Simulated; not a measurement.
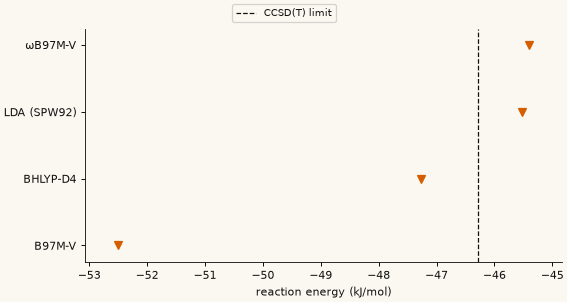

Electronic reaction energy of C₂H₅ClF₂Si (CC[Si](F)(F)Cl) + H₂S (S) → SiHSClF₂ (F[Si](F)(S)Cl) + C₂H₆ (CC) (SMILES in brackets) at several levels (functionals in def2-TZVPP unless a basis is named), isolated molecules at PBE0-D4 triple-zeta geometries, minima by their frequencies, no zero-point or thermal terms. The line is frozen-core CCSD(T) at the basis limit (MP2 extrapolated from triple and quadruple zeta, plus CCSD(T) less MP2 in a smaller set).

Which level comes closest to the line (CCSD(T) limit), and which misses most?

Closest LDA (SPW92) (−45.5 kJ/mol), against −46.3 kJ/mol; farthest B97M-V (−52.5 kJ/mol).

What range do the values span, the line included?

From −52.5 kJ/mol (B97M-V) to −45.4 kJ/mol (ωB97M-V).

Caveats: one conformer of each flexible molecule.
